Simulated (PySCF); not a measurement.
**NMR shielding calculation of C7H12O**

- system: C7H12O
- method: GIAO wB97X-D/pcSseg-1 NMR shielding, non-relativistic, IEF-PCM dichloromethane (PySCF 2.14.0)

The geometry comes from this level: GFN2-xTB. It belongs to a series of runs on one base structure; here: solvent dichloromethane; wB97X-D/pcSseg-1. Figures and captions count atoms from 1; the log counts them from 0 in places.

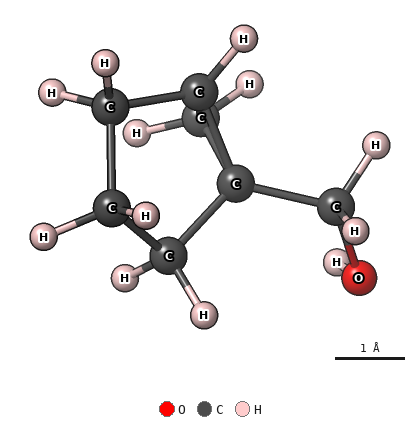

*The structure as given in the input (ball-and-stick view, seen at an oblique angle).*

Bond lengths as drawn: C–C 1.50 to 1.54 Å, C–H 1.08 to 1.10 Å, C–O 1.41 Å and H–O 0.96 Å.

Input file
```
{"job": {"kind": "nmr", "xc": "wB97X-D", "basis": "pcSseg-1", "solvent": "dichloromethane", "pop": true}, "charge": 0, "multiplicity": 1}
O      2.724429     0.917568    -0.570067
C      1.726204     0.010770    -0.985314
C      0.540930    -0.017644    -0.050854
C     -0.301496     1.246325     0.069311
C     -1.732951     0.790418    -0.245127
C     -1.805711    -0.675495     0.207760
C     -0.388588    -1.195976     0.048732
C      0.570992    -0.901389     1.164411
H      2.952032     0.718887     0.345390
H      2.145211    -1.003055    -1.078871
H      1.423450     0.350841    -1.979627
H      0.044220     2.010346    -0.625390
H     -0.242087     1.658385     1.078780
H     -1.900374     0.841710    -1.321981
H     -2.481983     1.412592     0.242873
H     -2.122302    -0.739138     1.250874
H     -2.512035    -1.246381    -0.393268
H     -0.235677    -2.084269    -0.546776
H      1.413356    -1.567844     1.292332
H      0.177232    -0.515972     2.093774
```

The first line tells a small driver script what to run in PySCF; the rest is the geometry in Å.

Machine: 1 CPU thread, shared host.

Command:
```bash
OMP_NUM_THREADS=1 python <driver script> task.json out
```

Output
```
coarse grid: 16128 points
cycle   1  E = -348.8699080411  dE =  1.599e+00  |g| = 6.239e-01  |ddm| = 3.912e+00
cycle   2  E = -348.8753102449  dE = -5.402e-03  |g| = 6.542e-01  |ddm| = 8.941e-01
cycle   3  E = -348.9455775546  dE = -7.027e-02  |g| = 4.522e-02  |ddm| = 4.737e-01
cycle   4  E = -348.9459847731  dE = -4.072e-04  |g| = 2.026e-02  |ddm| = 5.488e-02
cycle   5  E = -348.9460808379  dE = -9.606e-05  |g| = 5.466e-03  |ddm| = 2.492e-02
cycle   6  E = -348.9460883312  dE = -7.493e-06  |g| = 7.828e-04  |ddm| = 6.758e-03
final grid: 154128 points
cycle   7  E = -349.0088899623  dE = -2.988e-04  |g| = 4.995e-03  |ddm| = 6.229e-02
cycle   8  E = -349.0088959061  dE = -5.944e-06  |g| = 3.416e-03  |ddm| = 1.397e-02
cycle   9  E = -349.0088985258  dE = -2.620e-06  |g| = 6.907e-04  |ddm| = 3.578e-03
cycle  10  E = -349.0088987092  dE = -1.834e-07  |g| = 2.173e-04  |ddm| = 1.701e-03
cycle  11  E = -349.0088987212  dE = -1.195e-08  |g| = 7.312e-05  |ddm| = 3.318e-04
cycle  12  E = -349.0088987229  dE = -1.688e-09  |g| = 2.556e-05  |ddm| = 1.415e-04
cycle  13  E = -349.0088987231  dE = -1.746e-10  |g| = 7.718e-06  |ddm| = 4.756e-05
```

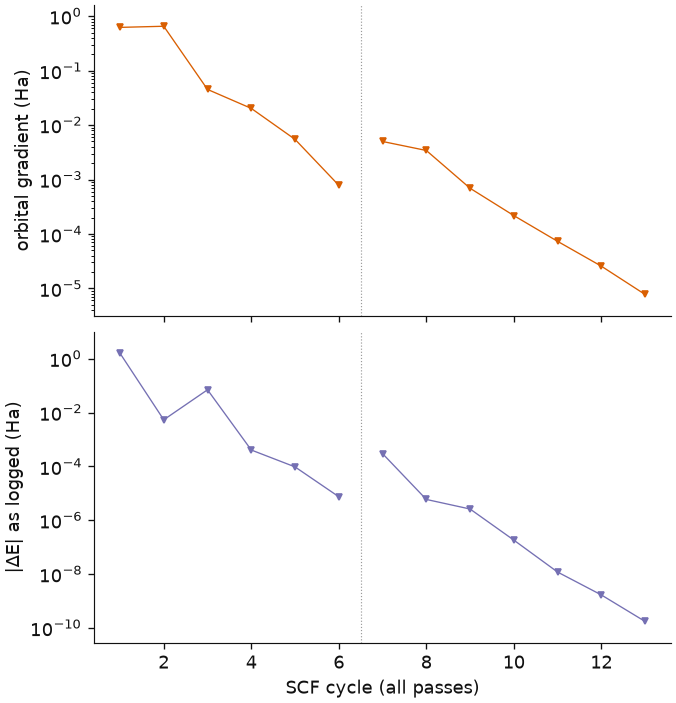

*Convergence of the self-consistent field: orbital gradient and size of the energy change against the SCF cycle. The dotted line marks the change from a coarse to the final integration grid.*

The first 6 cycles use a coarse grid, the final grid takes over at cycle 7, and the field converges after 13 cycles in all.

```
converged SCF energy = -349.0088987231

GIAO shielding tensors (ppm)
atom      isotropic    diamagn.    paramagn.     s11        s22        s33       span
  0 O      300.886     390.561     -89.675    256.960    305.500    340.197     83.237
  1 C      112.997     240.049    -127.052     86.706    112.145    140.139     53.433
  2 C      147.248     254.796    -107.548     93.901    149.885    197.958    104.057
  3 C      150.259     245.268     -95.008    129.582    144.095    177.102     47.521
  4 C      151.269     247.486     -96.217    108.793    166.612    178.403     69.610
  5 C      153.130     247.692     -94.563    129.427    152.722    177.240     47.813
  6 C      160.098     253.319     -93.221    112.336    163.111    204.847     92.511
  7 C      157.776     253.546     -95.770    132.537    150.431    190.361     57.824
  8 H       30.743      32.293      -1.550     21.599     29.625     41.005     19.406
  9 H       28.471      30.249      -1.778     22.297     29.504     33.612     11.315
 10 H       27.629      29.595      -1.966     22.304     28.790     31.795      9.491
 11 H       29.713      31.327      -1.614     24.662     28.769     35.708     11.046
 12 H       30.364      31.119      -0.755     25.469     28.747     36.876     11.407
 13 H       29.750      30.887      -1.137     24.503     28.394     36.352     11.849
 14 H       30.151      29.460       0.691     24.678     27.287     38.488     13.810
 15 H       30.505      30.282       0.223     25.179     28.745     37.591     12.413
 16 H       29.763      30.042      -0.279     24.954     27.220     37.115     12.161
 17 H       30.555      33.369      -2.814     23.857     28.121     39.687     15.829
 18 H       30.826      32.995      -2.169     25.764     26.517     40.196     14.431
 19 H       31.645      32.979      -1.334     25.793     30.328     38.814     13.021
```

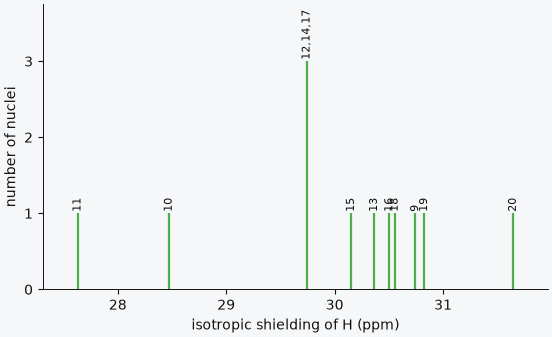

*Isotropic shieldings of the hydrogen nuclei in this fixed geometry, labelled by atom number; shielding grows to the right, so chemical shift grows to the left.*

The least shielded is H11 (27.6 ppm), the most shielded H20 (31.6 ppm).

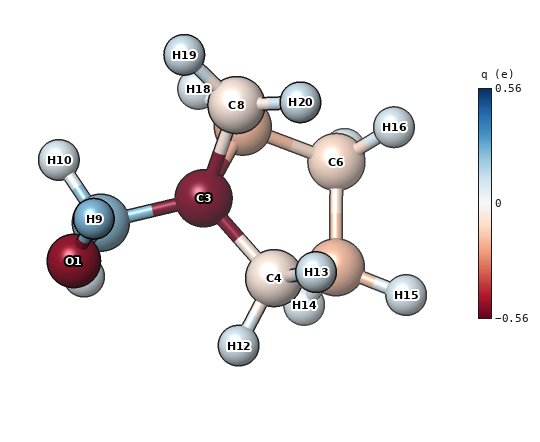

*Mulliken charges, as the colour of each atom (ball-and-stick view, seen at a tilt; atoms are numbered from 1 in the order of the input; Mulliken charges depend strongly on the basis).*

By element: O −0.50, C −0.54 to +0.25 and H +0.09 to +0.25 e.

Key numbers

```csv
quantity,value
outcome,converged
total energy,−349.008899 hartree
HOMO,−9.28 eV
LUMO,3.37 eV
dipole moment,2.00 D
"isotropic shielding, O",300.9 ppm
"isotropic shielding, C",113.0 to 160.1 ppm
"isotropic shielding, H",27.6 to 31.6 ppm
wall time,36 s
peak memory,1.1 GiB
```

Settings chosen away from the usual ones: solvent dichloromethane; wB97X-D/pcSseg-1.

Hardware: one thread of AMD EPYC 7B13. The machine was shared with other jobs.
